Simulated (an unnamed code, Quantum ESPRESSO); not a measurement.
# Screening and band shifts of 2H-LaI2, 1 layer, part 4 of 6

How does 2H-LaI2, 1 layer respond to a gate-like field without added charge?

Quantum ESPRESSO 7.5; plane-wave DFT, PBE, GBRV ultrasoft pseudopotentials; geometry and cross-check by the unnamed code with PAW datasets.

So far. Step 6 (Self-consistent run: field 0.1 V/Å): The dipole goes from 0.0000 to 0.0542 e Å, 0.5423 e Å per V/Å. Step 7 (Electrostatic potential): The slope in the vacuum is 0.100 eV/Å for an applied 0.10 V/Å, as it should be.

### Step 8. Self-consistent run: field 0.2 V/Å

Contents of f2.in:

```
&control
  prefix = 'f2'
  outdir = './out'
  pseudo_dir = './pseudo'
  calculation = 'scf'
  tprnfor = .true.
  tefield = .true.
  dipfield = .true.
/
&system
  ibrav = 0
  nat = 3
  ntyp = 2
  ecutwfc = 40
  ecutrho = 200
  occupations = 'smearing'
  smearing = 'fd'
  degauss = 0.004
  edir = 3
  emaxpos = 0.97
  eopreg = 0.04
  eamp = 0.00388938
/
&electrons
  conv_thr = 1e-09
  mixing_beta = 0.4
  electron_maxstep = 120
  mixing_mode = 'plain'
  startingpot = 'file'
/
ATOMIC_SPECIES
  I   126.9045  i_pbe_v1.uspp.F.UPF
  La  138.9055  la_pbe_v1.uspp.F.UPF
CELL_PARAMETERS angstrom
  4.34607414316444 0.00000000000000 -0.00000000000000
  -2.17303707158222 3.76381061471109 -0.00000000000000
  -0.00000000000000 -0.00000000000000 21.39264489150000
ATOMIC_POSITIONS crystal
  I   0.333333333333 0.666666666667 0.402821386060
  La  -0.000000000000 -0.000000000000 0.499999895871
  I   0.333333333333 0.666666666667 0.597178718069
K_POINTS automatic
  6 6 1 0 0 0
```

On the command line:

```bash
cp -r out/f0.save out/f2.save
OMP_NUM_THREADS=1 mpirun -n 4 pw.x -nk 2 -in f2.in > f2.out
```

Output:

```text
[banner, memory and clock lines left out]
Program PWSCF v.7.5 starts
[...]
number of electrons       =        25.00
     number of Kohn-Sham states=           17
     kinetic-energy cutoff     =      40.0000  Ry
     charge density cutoff     =     200.0000  Ry
[...]
number of k points=    20  Fermi-Dirac smearing, width (Ry)=  0.0040
[...]
Dense  grid:   112975 G-vectors     FFT dimensions: (  40,  40, 192)
[...]
The initial density is read from file :
[...]
negative rho (up, down):  4.929E-02 0.000E+00
[...]
Starting wfcs are   28 randomized atomic wfcs
[...]
negative rho (up, down):  4.910E-02 0.000E+00
[...]
estimated scf accuracy    <       0.02614604 Ry
[...]
negative rho (up, down):  4.889E-02 0.000E+00
[...]
estimated scf accuracy    <       0.06246199 Ry
[...]
negative rho (up, down):  4.906E-02 0.000E+00
[...]
estimated scf accuracy    <       0.00118994 Ry
[...]
negative rho (up, down):  4.919E-02 0.000E+00
[...]
estimated scf accuracy    <       0.00017992 Ry
[...]
negative rho (up, down):  4.928E-02 0.000E+00
[...]
estimated scf accuracy    <       0.00001277 Ry
[...]
negative rho (up, down):  4.927E-02 0.000E+00
[...]
estimated scf accuracy    <       0.00000033 Ry
[...]
negative rho (up, down):  4.929E-02 0.000E+00
[...]
estimated scf accuracy    <       0.00000009 Ry
[...]
negative rho (up, down):  4.929E-02 0.000E+00
[...]
estimated scf accuracy    <          5.9E-09 Ry
[...]
negative rho (up, down):  4.929E-02 0.000E+00
[...]
estimated scf accuracy    <          4.4E-09 Ry
[...]
negative rho (up, down):  4.929E-02 0.000E+00
[...]
Computed dipole along edir(3) :
        Dipole                0.2049 Ry au,          0.5208 Debye
        Dipole field          0.0011 Ry au,
        E field amplitude [Ha a.u.]:  3.8894E-03
        Potential amp.        0.2173 Ry
        Total length         38.8092 bohr
[...]
the Fermi energy is    -0.0155 ev
!    total energy              =    -234.17857400 Ry
     estimated scf accuracy    <          8.0E-11 Ry
     smearing contrib. (-TS)   =      -0.00344686 Ry
     internal energy E=F+TS    =    -234.17512714 Ry
[...]
one-electron contribution =    -489.19614825 Ry
     hartree contribution      =     247.90833428 Ry
     xc contribution           =    -146.08351268 Ry
     ewald contribution        =     153.19756995 Ry
     electric field correction =      -0.00137044 Ry
     convergence has been achieved in  10 iterations
     negative rho (up, down):  4.929E-02 0.000E+00
[...]
Total force =     0.002830     Total SCF correction =     0.000026
[...]
```

Hardware: 4 MPI ranks of Arm Neoverse V2, shared host.

This step gave:

- free energy: -3186.1618 eV
- energy at zero smearing: -3186.1384 eV
- Fermi energy: -0.0155 eV
- dipole along the normal: 0.1084 e·Å

The dipole goes from 0.0000 to 0.1084 e Å, 0.5421 e Å per V/Å.

### Step 9. Electrostatic potential

Contents of f2.pot.in:

```
&inputpp
  prefix = 'f2'
  outdir = './out'
  filplot = 'f2.pot.dat'
  plot_num = 11
/
```

On the command line:

```bash
OMP_NUM_THREADS=1 mpirun -n 4 pp.x -in f2.pot.in > f2.pot.out
```

Hardware: 4 MPI ranks.

Read from the output:

| Item | Value |
| --- | --- |
| slope of the potential above | 0.2000 eV/Å |
| upper vacuum line continued to the top atoms, over the Fermi level | 3.672 eV |
| slope of the potential below | 0.2000 eV/Å |
| lower vacuum line continued to the bottom atoms, over the Fermi level | 4.039 eV |

The slope in the vacuum is 0.200 eV/Å for an applied 0.20 V/Å, as it should be.

### Step 10. Band structure: field 0.2 V/Å

Contents of f2.bands.in:

```
&control
  prefix = 'f2.bands'
  outdir = './out'
  pseudo_dir = './pseudo'
  calculation = 'bands'
  tefield = .true.
  dipfield = .true.
/
&system
  ibrav = 0
  nat = 3
  ntyp = 2
  ecutwfc = 40
  ecutrho = 200
  occupations = 'smearing'
  smearing = 'fd'
  degauss = 0.004
  edir = 3
  emaxpos = 0.97
  eopreg = 0.04
  eamp = 0.00388938
  nbnd = 18
/
&electrons
  conv_thr = 1e-07
  mixing_beta = 0.4
  electron_maxstep = 120
  mixing_mode = 'local-TF'
/
ATOMIC_SPECIES
  I   126.9045  i_pbe_v1.uspp.F.UPF
  La  138.9055  la_pbe_v1.uspp.F.UPF
CELL_PARAMETERS angstrom
  4.34607414316444 0.00000000000000 -0.00000000000000
  -2.17303707158222 3.76381061471109 -0.00000000000000
  -0.00000000000000 -0.00000000000000 21.39264489150000
ATOMIC_POSITIONS crystal
  I   0.333333333333 0.666666666667 0.402821386060
  La  -0.000000000000 -0.000000000000 0.499999895871
  I   0.333333333333 0.666666666667 0.597178718069
K_POINTS crystal_b
4
  0.0000000000 0.0000000000 0.0000000000 14
  0.5000000000 0.0000000000 0.0000000000 14
  0.3333333333 0.3333333333 0.0000000000 14
  0.0000000000 0.0000000000 0.0000000000 1
```

On the command line:

```bash
cp -r out/f2.save out/f2.bands.save
cp out/f2.xml out/f2.bands.xml
OMP_NUM_THREADS=1 mpirun -n 4 pw.x -nk 4 -in f2.bands.in > f2.bands.out
```

Output:

```text
[banner, memory and clock lines left out]
Program PWSCF v.7.5 starts
[citation notice left out]

[...]
bravais-lattice index     =            0
     lattice parameter (alat)  =       8.2129  a.u.
     unit-cell volume          =    2361.4893 (a.u.)^3
     number of atoms/cell      =            3
     number of atomic types    =            2
     number of electrons       =        25.00
     number of Kohn-Sham states=           18
     kinetic-energy cutoff     =      40.0000  Ry
     charge density cutoff     =     200.0000  Ry
     Exchange-correlation= SLA  PW   PBE  PBE
                           (   1   4   3   4   0   0   0)

[...]
PseudoPot. # 1 for I  read from file:
     ./pseudo/i_pbe_v1.uspp.F.UPF
     Pseudo is Ultrasoft + core correction, Zval =  7.0
     Generated by new atomic code, or converted to UPF format
     Using radial grid of  893 points,  6 beta functions with:
                l(1) =   0
                l(2) =   0
                l(3) =   1
                l(4) =   1
                l(5) =   2
                l(6) =   2
     Q(r) pseudized with  8 coefficients,  rinner =    1.500   1.500   1.500
                                                       1.500   1.500

     PseudoPot. # 2 for La read from file:
     ./pseudo/la_pbe_v1.uspp.F.UPF
     Pseudo is Ultrasoft + core correction, Zval = 11.0
     Generated by new atomic code, or converted to UPF format
     Using radial grid of  995 points,  8 beta functions with:
                l(1) =   0
                l(2) =   0
                l(3) =   1
                l(4) =   1
                l(5) =   2
                l(6) =   2
                l(7) =   3
                l(8) =   3
     Q(r) pseudized with  8 coefficients,  rinner =    1.700   1.700   1.700
                                                       1.700   1.700   1.700
                                                       1.700

     atomic species   valence    mass     pseudopotential
     I                 7.00   126.90450     I ( 1.00)
     La               11.00   138.90550     La( 1.00)

     No symmetry found

[...]
number of k points=    43  Fermi-Dirac smearing, width (Ry)=  0.0040
[...]
Dense  grid:   112975 G-vectors     FFT dimensions: (  40,  40, 192)

     Smooth grid:    80851 G-vectors     FFT dimensions: (  36,  36, 180)

     Check: negative core charge=   -0.000002

     The potential is recalculated from file :
     ./out/f2.bands.save/charge-density

     negative rho (up, down):  4.929E-02 0.000E+00

     Adding external electric field

     Computed dipole along edir(3) :
        Dipole                0.2049 Ry au,          0.5208 Debye
        Dipole field          0.0011 Ry au,

        E field amplitude [Ha a.u.]:  3.8894E-03
        Potential amp.        0.2173 Ry
        Total length         38.8092 bohr

     Starting wfcs are   28 randomized atomic wfcs

     Band Structure Calculation
     Davidson diagonalization with overlap
     c_bands:  1 eigenvalues not converged
     c_bands:  2 eigenvalues not converged
     c_bands:  1 eigenvalues not converged
     c_bands:  1 eigenvalues not converged
     c_bands:  1 eigenvalues not converged
     c_bands:  2 eigenvalues not converged
     c_bands:  2 eigenvalues not converged
     c_bands:  1 eigenvalues not converged
     c_bands:  1 eigenvalues not converged

     ethr =  4.00E-10,  avg # of iterations =109.1

     End of band structure calculation

          k = 0.0000 0.0000 0.0000 ( 10107 PWs)   bands (ev):

   -33.7582 -17.6781 -17.2740 -17.2740 -13.9907 -13.4670  -4.9626  -3.3913
    -3.2404  -3.2404  -3.0895  -3.0895   0.3213   0.7681   1.1287   1.1287
     1.2691   1.2691

          k = 0.0357 0.0206 0.0000 ( 10109 PWs)   bands (ev):

   -33.7579 -17.6757 -17.2801 -17.2749 -13.9839 -13.4684  -4.9524  -3.4136
    -3.2687  -3.2403  -3.0979  -3.0921   0.3148   0.7863   1.1241   1.1252
     1.2621   1.2693

[...]
```

Band numbers count within the set of bands kept for display. Electronic bands along the path, in eV, zero at the Fermi level; # counts the bands kept:

| point | #3 | #4 | #5 | #6 | #7 | #8 | #9 | #10 |
| --- | --- | --- | --- | --- | --- | --- | --- | --- |
| Γ | -3.22 | -3.22 | -3.07 | -3.07 | 0.34 | 0.78 | 1.14 | 1.14 |
| M | -4.16 | -3.70 | -3.44 | -3.19 | -0.15 | 1.04 | 1.10 | 1.13 |
| K | -4.11 | -4.07 | -3.72 | -3.53 | 0.35 | 0.95 | 1.12 | 1.17 |
| Γ | -3.22 | -3.22 | -3.07 | -3.07 | 0.34 | 0.78 | 1.14 | 1.14 |

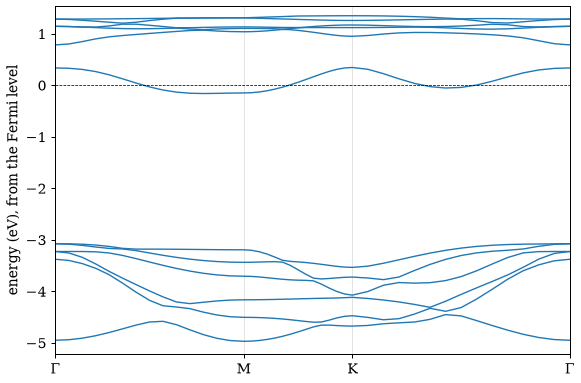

Electronic bands along the path.

Upper empty bands that drop with the field can be states of the vacuum, held by the sawtooth; they depend on the cell's width.

### Step 11. Ground state: field 0.4 V/Å

f3.in is the input of step 8 with these lines changed:

```diff
@@ -1,3 +1,3 @@
 &control
-  prefix = 'f2'
+  prefix = 'f3'
   outdir = './out'
@@ -21,3 +21,3 @@
   eopreg = 0.04
-  eamp = 0.00388938
+  eamp = 0.00777876
 /
```

On the command line:

```bash
cp -r out/f0.save out/f3.save
OMP_NUM_THREADS=1 mpirun -n 4 pw.x -nk 2 -in f3.in > f3.out
```

Output:

```text
[banner, memory and clock lines left out]
Program PWSCF v.7.5 starts
[...]
number of electrons       =        25.00
     number of Kohn-Sham states=           17
     kinetic-energy cutoff     =      40.0000  Ry
     charge density cutoff     =     200.0000  Ry
[...]
number of k points=    20  Fermi-Dirac smearing, width (Ry)=  0.0040
[...]
Dense  grid:   112975 G-vectors     FFT dimensions: (  40,  40, 192)
[...]
The initial density is read from file :
[...]
negative rho (up, down):  4.929E-02 0.000E+00
[...]
Starting wfcs are   28 randomized atomic wfcs
[...]
negative rho (up, down):  4.847E-02 0.000E+00
[...]
estimated scf accuracy    <       0.10734959 Ry
[...]
negative rho (up, down):  4.792E-02 0.000E+00
[...]
estimated scf accuracy    <       0.25723024 Ry
[...]
negative rho (up, down):  4.847E-02 0.000E+00
[...]
estimated scf accuracy    <       0.00569894 Ry
[...]
negative rho (up, down):  4.890E-02 0.000E+00
[...]
estimated scf accuracy    <       0.00033412 Ry
[...]
negative rho (up, down):  4.912E-02 0.000E+00
[...]
estimated scf accuracy    <       0.00011975 Ry
[...]
negative rho (up, down):  4.929E-02 0.000E+00
[...]
estimated scf accuracy    <       0.00004515 Ry
[...]
negative rho (up, down):  4.931E-02 0.000E+00
[...]
estimated scf accuracy    <       0.00000503 Ry
[...]
negative rho (up, down):  4.928E-02 0.000E+00
[...]
estimated scf accuracy    <       0.00000343 Ry
[...]
negative rho (up, down):  4.927E-02 0.000E+00
[...]
estimated scf accuracy    <       0.00000423 Ry
[...]
negative rho (up, down):  4.927E-02 0.000E+00
[...]
estimated scf accuracy    <       0.00000097 Ry
[...]
negative rho (up, down):  4.927E-02 0.000E+00
[...]
estimated scf accuracy    <       0.00000010 Ry
[...]
negative rho (up, down):  4.927E-02 0.000E+00
[...]
estimated scf accuracy    <       0.00000011 Ry
[...]
negative rho (up, down):  4.927E-02 0.000E+00
[...]
estimated scf accuracy    <          1.5E-09 Ry
[...]
negative rho (up, down):  4.927E-02 0.000E+00
[...]
estimated scf accuracy    <       0.00000001 Ry
[...]
negative rho (up, down):  4.927E-02 0.000E+00
[...]
estimated scf accuracy    <          4.7E-09 Ry
[...]
negative rho (up, down):  4.927E-02 0.000E+00
[...]
Computed dipole along edir(3) :
        Dipole                0.4100 Ry au,          1.0421 Debye
        Dipole field          0.0022 Ry au,
        E field amplitude [Ha a.u.]:  7.7788E-03
        Potential amp.        0.4344 Ry
        Total length         38.8092 bohr
[...]
the Fermi energy is     0.0094 ev
!    total energy              =    -234.18096531 Ry
     estimated scf accuracy    <          2.1E-11 Ry
     smearing contrib. (-TS)   =      -0.00344762 Ry
     internal energy E=F+TS    =    -234.17751769 Ry
[...]
one-electron contribution =    -489.18618714 Ry
     hartree contribution      =     247.89963280 Ry
     xc contribution           =    -146.08304910 Ry
     ewald contribution        =     153.19756995 Ry
     electric field correction =      -0.00548419 Ry
     convergence has been achieved in  16 iterations
     negative rho (up, down):  4.927E-02 0.000E+00
[...]
Total force =     0.005654     Total SCF correction =     0.000008
[...]
```

Numbers from this step:

| Quantity | Value |
| --- | --- |
| free energy | -3186.1943 eV |
| energy at zero smearing | -3186.1709 eV |
| Fermi energy | 0.0094 eV |
| dipole along the normal | 0.2170 e·Å |

The dipole goes from 0.0000 to 0.2170 e Å, 0.5424 e Å per V/Å.

### Step 12. Electrostatic potential

Contents of f3.pot.in:

```
&inputpp
  prefix = 'f3'
  outdir = './out'
  filplot = 'f3.pot.dat'
  plot_num = 11
/
```

On the command line:

```bash
OMP_NUM_THREADS=1 mpirun -n 4 pp.x -in f3.pot.in > f3.pot.out
```

Numbers from this step:

```
slope of the potential above                                          : 0.4000 eV/Å
upper vacuum line continued to the top atoms, over the Fermi level    : 3.496 eV
slope of the potential below                                          : 0.4000 eV/Å
lower vacuum line continued to the bottom atoms, over the Fermi level : 4.233 eV
```

The slope in the vacuum is 0.400 eV/Å for an applied 0.40 V/Å, as it should be.

Each curve counts from the Fermi level of its own run.

The potential energy (potential at 0 V/Å) oscillates, so the rows of the table below give means over windows of 2.5 Å about each position, cut where the curve ends. Its maxima inside the range that stand out by 2 % of the span (Å: eV): 9.6: -2.69, 11.8: -2.69. Its minima: 8.7: -11.6, 10.7: -7.67, 12.7: -11.6.

The runs together. Table of potential energy by z; means over each step:

| z (Å) | potential at 0 V/Å (eV) | potential at 0.1 V/Å (eV) | potential at 0.2 V/Å (eV) | potential at 0.4 V/Å (eV) |
| --- | --- | --- | --- | --- |
| 0.0 | 3.85 | 3.18 | 2.51 | 1.17 |
| 2.5 | 3.85 | 3.33 | 2.82 | 1.79 |
| 5.0 | 3.85 | 3.58 | 3.31 | 2.78 |
| 7.5 | -1.14 | -1.20 | -1.26 | -1.38 |
| 10.0 | -6.38 | -6.39 | -6.40 | -6.41 |
| 12.5 | -6.10 | -6.08 | -6.06 | -6.01 |
| 15.0 | 3.48 | 3.62 | 3.76 | 4.05 |
| 17.5 | 3.85 | 4.23 | 4.62 | 5.39 |
| 20.0 | 3.85 | 4.39 | 4.93 | 6.02 |

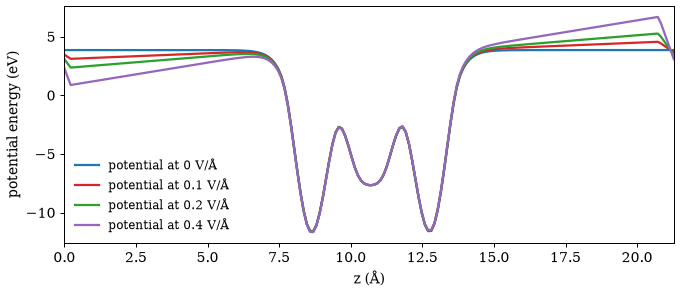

Potential energy, plotted against z.

### Step 13. Bands along a path: field 0.4 V/Å

f3.bands.in is the input of step 10 with these lines changed:

```diff
@@ -1,3 +1,3 @@
 &control
-  prefix = 'f2.bands'
+  prefix = 'f3.bands'
   outdir = './out'
@@ -20,3 +20,3 @@
   eopreg = 0.04
-  eamp = 0.00388938
+  eamp = 0.00777876
   nbnd = 18
```

On the command line:

```bash
cp -r out/f3.save out/f3.bands.save
cp out/f3.xml out/f3.bands.xml
OMP_NUM_THREADS=1 mpirun -n 4 pw.x -nk 4 -in f3.bands.in > f3.bands.out
```

Output:

```text
[banner, memory and clock lines left out]
Program PWSCF v.7.5 starts
[citation notice left out]

[...]
bravais-lattice index     =            0
     lattice parameter (alat)  =       8.2129  a.u.
     unit-cell volume          =    2361.4893 (a.u.)^3
     number of atoms/cell      =            3
     number of atomic types    =            2
     number of electrons       =        25.00
     number of Kohn-Sham states=           18
     kinetic-energy cutoff     =      40.0000  Ry
     charge density cutoff     =     200.0000  Ry
     Exchange-correlation= SLA  PW   PBE  PBE
                           (   1   4   3   4   0   0   0)

[...]
PseudoPot. # 1 for I  read from file:
     ./pseudo/i_pbe_v1.uspp.F.UPF
     Pseudo is Ultrasoft + core correction, Zval =  7.0
     Generated by new atomic code, or converted to UPF format
     Using radial grid of  893 points,  6 beta functions with:
                l(1) =   0
                l(2) =   0
                l(3) =   1
                l(4) =   1
                l(5) =   2
                l(6) =   2
     Q(r) pseudized with  8 coefficients,  rinner =    1.500   1.500   1.500
                                                       1.500   1.500

     PseudoPot. # 2 for La read from file:
     ./pseudo/la_pbe_v1.uspp.F.UPF
     Pseudo is Ultrasoft + core correction, Zval = 11.0
     Generated by new atomic code, or converted to UPF format
     Using radial grid of  995 points,  8 beta functions with:
                l(1) =   0
                l(2) =   0
                l(3) =   1
                l(4) =   1
                l(5) =   2
                l(6) =   2
                l(7) =   3
                l(8) =   3
     Q(r) pseudized with  8 coefficients,  rinner =    1.700   1.700   1.700
                                                       1.700   1.700   1.700
                                                       1.700

     atomic species   valence    mass     pseudopotential
     I                 7.00   126.90450     I ( 1.00)
     La               11.00   138.90550     La( 1.00)

     No symmetry found

[...]
number of k points=    43  Fermi-Dirac smearing, width (Ry)=  0.0040
[...]
Dense  grid:   112975 G-vectors     FFT dimensions: (  40,  40, 192)

     Smooth grid:    80851 G-vectors     FFT dimensions: (  36,  36, 180)

     Check: negative core charge=   -0.000002

     The potential is recalculated from file :
     ./out/f3.bands.save/charge-density

     negative rho (up, down):  4.927E-02 0.000E+00

     Adding external electric field

     Computed dipole along edir(3) :
        Dipole                0.4100 Ry au,          1.0421 Debye
        Dipole field          0.0022 Ry au,

        E field amplitude [Ha a.u.]:  7.7788E-03
        Potential amp.        0.4344 Ry
        Total length         38.8092 bohr

     Starting wfcs are   28 randomized atomic wfcs

     Band Structure Calculation
     Davidson diagonalization with overlap
     c_bands:  1 eigenvalues not converged
     c_bands:  2 eigenvalues not converged
     c_bands:  1 eigenvalues not converged
     c_bands:  1 eigenvalues not converged
     c_bands:  2 eigenvalues not converged
     c_bands:  2 eigenvalues not converged
     c_bands:  1 eigenvalues not converged
     c_bands:  2 eigenvalues not converged

     ethr =  4.00E-10,  avg # of iterations =108.9

     End of band structure calculation

          k = 0.0000 0.0000 0.0000 ( 10107 PWs)   bands (ev):

   -33.7325 -17.6527 -17.2483 -17.2483 -13.9776 -13.4301  -4.9439  -3.3615
    -3.2451  -3.2451  -3.0349  -3.0349   0.3427   0.7929   1.1538   1.1538
     1.2955   1.2955

          k = 0.0357 0.0206 0.0000 ( 10109 PWs)   bands (ev):

   -33.7322 -17.6503 -17.2544 -17.2493 -13.9710 -13.4313  -4.9338  -3.3873
    -3.2651  -3.2463  -3.0421  -3.0419   0.3365   0.8110   1.1489   1.1504
     1.2883   1.2957

[...]
```

Band numbers count within the set of bands kept for display. The electronic bands at the labelled points (eV, zero at the Fermi level; # counts the bands kept):

| point | #3 | #4 | #5 | #6 | #7 | #8 | #9 | #10 |
| --- | --- | --- | --- | --- | --- | --- | --- | --- |
| Γ | -3.25 | -3.25 | -3.04 | -3.04 | 0.33 | 0.78 | 1.14 | 1.14 |
| M | -4.16 | -3.72 | -3.43 | -3.18 | -0.15 | 1.04 | 1.11 | 1.13 |
| K | -4.13 | -4.06 | -3.71 | -3.52 | 0.35 | 0.95 | 1.12 | 1.17 |
| Γ | -3.25 | -3.25 | -3.04 | -3.04 | 0.33 | 0.78 | 1.14 | 1.14 |

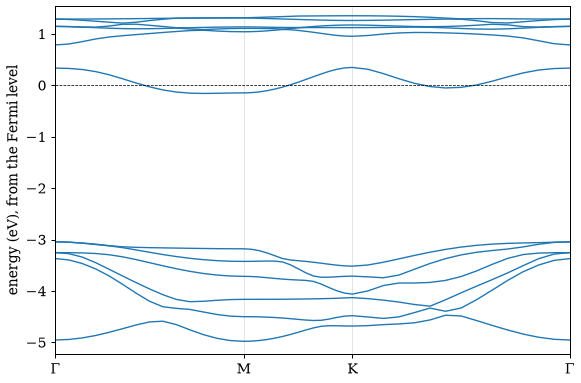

Electronic bands along the path.

Upper empty bands that drop with the field can be states of the vacuum, held by the sawtooth; they depend on the cell's width.

(Continued in part 5 of 6.)

[Logs are printed without paths, hosts, clocks, repeated set-up lines and the standing remarks that a program may print on its own settings, such as how far it seeks lower states.]

[Hosts, paths, dates, database ids (printed as entryN), source tags and the programs' standing remarks are cut or masked in the printed files.]

[Maps of the electrostatic potential energy from the unnamed code leave out the sawtooth potential of an applied field or a dipole correction, so their vacuum need not be flat; planar profiles and work functions include it.]
